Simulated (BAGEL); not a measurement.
**BSiH5Cl− (SMILES [BH3-][SiH2]Cl): RI-MP2/6-311+G(d,p) (density fitting with qzvpp-jkfit)**

What is the energy change on altering one bond length of BSiH5Cl− at RI-MP2/6-311+G** (density fitting with qzvpp-jkfit)? 

The results are computed with BAGEL 1.2.2.

2 further runs of the same task are left out: 1 that didn't finish, 1 set aside as unsound or not needed.

### Step 1. The molecule

BSiH5Cl−: 8 atoms, total charge -1, spin state singlet. As SMILES, `[BH3-][SiH2]Cl`. The shape is that of a GFN2-xTB optimisation.

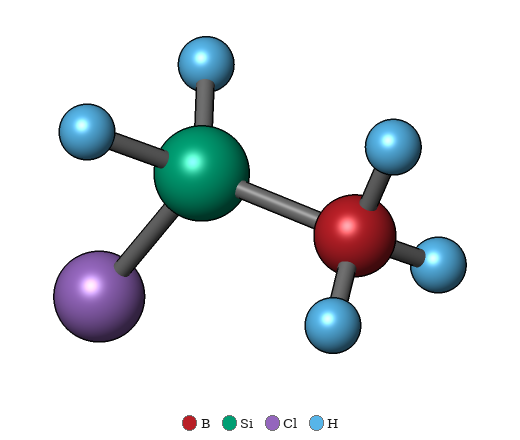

Viewed from a chosen angle; boron red, silicon teal, chlorine purple, hydrogen blue.

### Step 2. The energy at RI-MP2/6-311+G(d,p) (density fitting with qzvpp-jkfit)

job.json reads:

```json
{ "bagel" : [

{
  "title" : "molecule",
  "basis" : "6-311+gss.json",
  "df_basis" : "qzvpp-jkfit",
  "angstrom" : "true",
  "geometry" : [
    { "atom" : "B", "xyz" : [       0.867510,       0.762590,       0.000560 ] },
    { "atom" : "Si", "xyz" : [      -0.677200,      -0.448850,       0.041550 ] },
    { "atom" : "Cl", "xyz" : [      -0.450770,      -2.482050,      -0.598760 ] },
    { "atom" : "H", "xyz" : [       1.298070,       0.924190,      -1.126120 ] },
    { "atom" : "H", "xyz" : [       1.771250,       0.386630,       0.723660 ] },
    { "atom" : "H", "xyz" : [       0.460270,       1.842490,       0.418370 ] },
    { "atom" : "H", "xyz" : [      -1.370130,      -0.792710,       1.318910 ] },
    { "atom" : "H", "xyz" : [      -1.899000,      -0.192280,      -0.778170 ] }
  ]
},

{
  "title" : "hf",
  "charge" : -1
},

{
  "title" : "mp2",
  "charge" : -1,
  "ncore" : 11
}

]}
```

The basis set 6-311+G** is read from a file made from the Basis Set Exchange's data (not shown).

Launch:

```bash
$ BAGEL_NUM_THREADS=1 BAGEL job.json > job.out
```

The program printed:

```text
* using 1 threads per process

  ===============================================================
  ===============================================================

  *** Geometry ***

  { "atom" : "B", "xyz" : [      1.639356,      1.441086,      0.001058 ] },
  { "atom" : "Si", "xyz" : [     -1.279723,     -0.848204,      0.078518 ] },
  { "atom" : "Cl", "xyz" : [     -0.851832,     -4.690395,     -1.131492 ] },
  { "atom" : "H", "xyz" : [      2.452997,      1.746466,     -2.128058 ] },
  { "atom" : "H", "xyz" : [      3.347177,      0.730625,      1.367519 ] },
  { "atom" : "H", "xyz" : [      0.869784,      3.481801,      0.790605 ] },
  { "atom" : "H", "xyz" : [     -2.589170,     -1.498005,      2.492379 ] },
  { "atom" : "H", "xyz" : [     -3.588590,     -0.363357,     -1.470528 ] },

  Number of auxiliary basis functions:      421

  Since a DF basis is specified, we compute 2- and 3-index integrals:
    o Being stored without compression. Storage requirement is 0.042 GB

  Number of basis functions:      112
  Number of electrons      :       41

    * METHOD: MOLECULE                             0.19

  *** RHF ***

  === Nuclear Repulsion ===
   132.0496755985

      * DIIS with orbital gradients will be used.

  === RHF iteration (6-311+gss.json) ===
      0       -776.00712581          0.01177872           0.08
      1       -776.09412480          0.00411006           0.08
      2       -776.10394500          0.00096353           0.08
      3       -776.10483546          0.00012780           0.08
      4       -776.10485533          0.00003341           0.08
      5       -776.10485681          0.00000968           0.08
      6       -776.10485692          0.00000216           0.08
      7       -776.10485692          0.00000059           0.08
      8       -776.10485692          0.00000019           0.08
      9       -776.10485692          0.00000006           0.08
     10       -776.10485692          0.00000001           0.08
     11       -776.10485692          0.00000000           0.08
    * SCF iteration converged.

    * Permanent dipole moment:
           (    1.103839,     1.269512,     0.086727) a.u.

    * METHOD: HF                                   1.17

  *** RHF ***

  === Nuclear Repulsion ===
   132.0496755985

      * DIIS with orbital gradients will be used.

  === RHF iteration (6-311+gss.json) ===
      0       -776.10485692          0.00000000           0.08
    * SCF iteration converged.

    * Permanent dipole moment:
           (    1.103839,     1.269513,     0.086727) a.u.

  === DF-MP2 calculation ===

    * freezing 11 orbitals
    * 3-index integral transformation done
    * assembly done

      MP2 correlation energy:   -0.3687708616      0.05

      MP2 total energy:       -776.4736277843

    * METHOD: MP2                                  0.22

  ===============================================================
```

It took 1.8 s on 1 thread of Arm Neoverse V2, shared host; peak memory 0.13 GiB.

### Step 3. The distorted shape at the same level

input.json reads:

```json
{ "bagel" : [

{
  "title" : "molecule",
  "basis" : "6-311+gss.json",
  "df_basis" : "qzvpp-jkfit",
  "angstrom" : true,
  "geometry" : [
    { "atom" : "B", "xyz" : [       2.721134,       2.216296,      -0.048627 ] },
    { "atom" : "Si", "xyz" : [      -0.677200,      -0.448850,       0.041550 ] },
    { "atom" : "Cl", "xyz" : [      -0.450770,      -2.482050,      -0.598760 ] },
    { "atom" : "H", "xyz" : [       3.151694,       2.377896,      -1.175307 ] },
    { "atom" : "H", "xyz" : [       3.624874,       1.840336,       0.674473 ] },
    { "atom" : "H", "xyz" : [       2.313894,       3.296196,       0.369183 ] },
    { "atom" : "H", "xyz" : [      -1.370130,      -0.792710,       1.318910 ] },
    { "atom" : "H", "xyz" : [      -1.899000,      -0.192280,      -0.778170 ] }
  ]
},

{ "title" : "hf", "charge" : -1 },

{ "title" : "mp2", "charge" : -1, "ncore" : 11 }

]}
```

The basis set 6-311+G** is read from a file made from the Basis Set Exchange's data (not shown).

Launch:

```bash
$ BAGEL_NUM_THREADS=1 BAGEL input.json > input.out
```

The program printed:

```text
* using 1 threads per process

  ===============================================================
  ===============================================================

  *** Geometry ***

  { "atom" : "B", "xyz" : [      5.142198,      4.188192,     -0.091892 ] },
  { "atom" : "Si", "xyz" : [     -1.279723,     -0.848204,      0.078518 ] },
  { "atom" : "Cl", "xyz" : [     -0.851832,     -4.690395,     -1.131492 ] },
  { "atom" : "H", "xyz" : [      5.955838,      4.493572,     -2.221008 ] },
  { "atom" : "H", "xyz" : [      6.850019,      3.477731,      1.274569 ] },
  { "atom" : "H", "xyz" : [      4.372626,      6.228908,      0.697655 ] },
  { "atom" : "H", "xyz" : [     -2.589170,     -1.498005,      2.492379 ] },
  { "atom" : "H", "xyz" : [     -3.588590,     -0.363357,     -1.470528 ] },

  Number of auxiliary basis functions:      421

  Since a DF basis is specified, we compute 2- and 3-index integrals:
    o Being stored without compression. Storage requirement is 0.042 GB

  Number of basis functions:      112
  Number of electrons      :       41

    * METHOD: MOLECULE                             0.18

  *** RHF ***

  === Nuclear Repulsion ===
   109.7764355199

      * DIIS with orbital gradients will be used.

  === RHF iteration (6-311+gss.json) ===
      0       -775.91598254          0.01001623           0.08
      1       -775.99873939          0.00393611           0.08
      2       -776.00954275          0.00100375           0.08
      3       -776.01096992          0.00019762           0.08
      4       -776.01107913          0.00007659           0.08
      5       -776.01109573          0.00002351           0.08
      6       -776.01109761          0.00000680           0.08
      7       -776.01109774          0.00000157           0.08
      8       -776.01109774          0.00000046           0.08
      9       -776.01109774          0.00000017           0.08
     10       -776.01109774          0.00000006           0.08
     11       -776.01109774          0.00000002           0.08
     12       -776.01109774          0.00000001           0.08
    * SCF iteration converged.

    * Permanent dipole moment:
           (   -0.225685,     0.131088,     0.093832) a.u.

    * METHOD: HF                                   1.25

  *** RHF ***

  === Nuclear Repulsion ===
   109.7764355199

      * DIIS with orbital gradients will be used.

  === RHF iteration (6-311+gss.json) ===
      0       -776.01109774          0.00000000           0.08
    * SCF iteration converged.

    * Permanent dipole moment:
           (   -0.225685,     0.131088,     0.093832) a.u.

  === DF-MP2 calculation ===

    * freezing 11 orbitals
    * 3-index integral transformation done
    * assembly done

      MP2 correlation energy:   -0.3433398855      0.05

      MP2 total energy:       -776.3544376299

    * METHOD: MP2                                  0.22

  ===============================================================
```

It took 1.8 s on 1 thread of Arm Neoverse V2, shared host; peak memory 0.13 GiB.

### Step 4. Results

Level: RI-MP2/6-311+G** (density fitting with qzvpp-jkfit), 11 core orbitals frozen.

| quantity | value |
| --- | --- |
| first shape: total energy | -776.47363 Eh |
| first shape: correlation energy (11 core orbitals frozen) | -368.8 mEh |
| distorted shape: total energy | -776.35444 Eh |
| distorted shape: correlation energy (11 core orbitals frozen) | -343.3 mEh |
| energy change with the B1–Si2 bond stretched from 1.964 to 4.320 Å | 3.243 eV |

**Reading.** With the B1–Si2 bond stretched from 1.964 to 4.320 Å the energy rises by 3.24 eV (313 kJ/mol). The first shape isn't relaxed at this level, so the change isn't measured from a minimum.
